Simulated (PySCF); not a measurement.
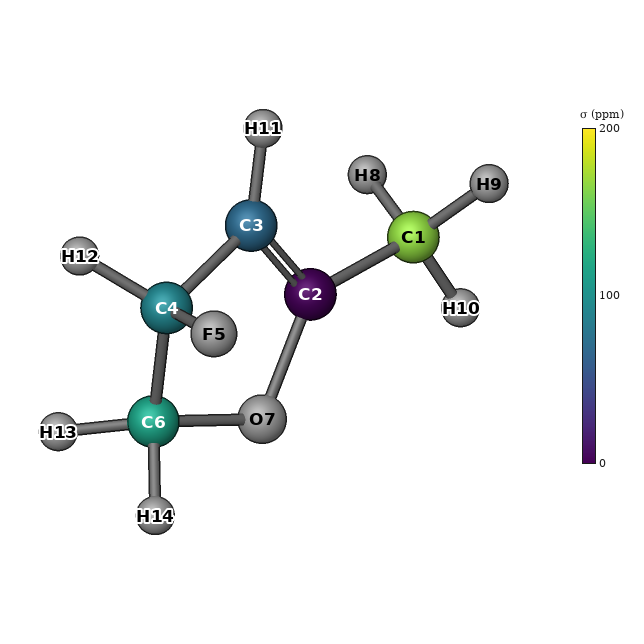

Atoms are coloured by their isotropic NMR shieldings (C only, the others grey). Geometry: a frame of a GFN2-xTB molecular-dynamics simulation, not a minimum. Properties computed with GIAO PBE0/pcSseg-1 NMR shielding, non-relativistic, gas phase (PySCF 2.14.0).

List the isotropic NMR shieldings of the C atoms.

```
atom  σ (ppm)
  C1    166.7
  C2      2.1
  C3     69.3
  C4     90.9
  C6    116.0
```

Run time: the PBE0/pcSseg-1 NMR shielding run behind this (14 atoms in its input) took 16 s on one thread of AMD EPYC 7R43, with a peak memory of 0.77 GiB. The host was shared with other jobs, which can slow a run.
